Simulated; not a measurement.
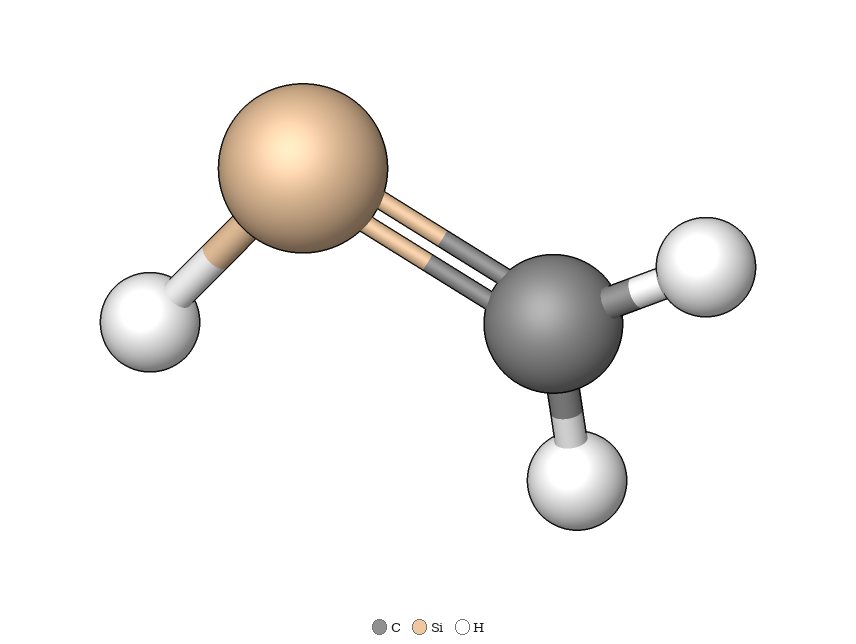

The species has charge −1 and is a spin singlet. Computed geometry: PBE0-D4/def2-TZVPD optimisation. No frequency run is at hand to confirm it as a minimum. Method: RKS PBE0-D4/def2-TZVPPD.

Computed properties:

The species is CH₃Si⁻ (`C=[SiH-]`).
- HOMO energy (Kohn–Sham orbital): −0.30 eV

The PBE0-D4/def2-TZVPPD run behind this (5 atoms in its input) took 1.1 s of wall time on 2 threads of Arm Neoverse V1. The host was shared, and the program was a development build.
